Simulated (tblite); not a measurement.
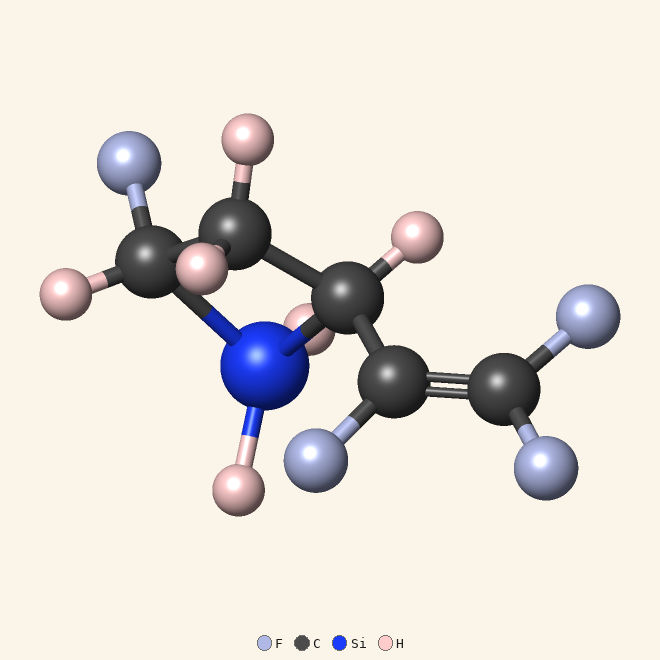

Source: calculation with tblite.

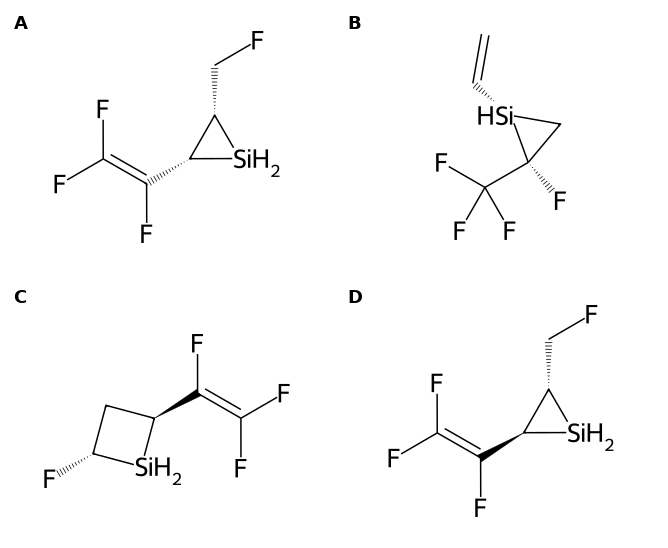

**Which structural formula matches the 3D model?**

C, `FC(F)=C(F)[C@@H]1C[C@@H](F)[SiH2]1`.

Time and hardware: 4 timed runs behind this (inputs of 16 atoms) took 1.1 s of wall time each, on one thread of Arm Neoverse N1. The hosts were shared, so the times are rough.
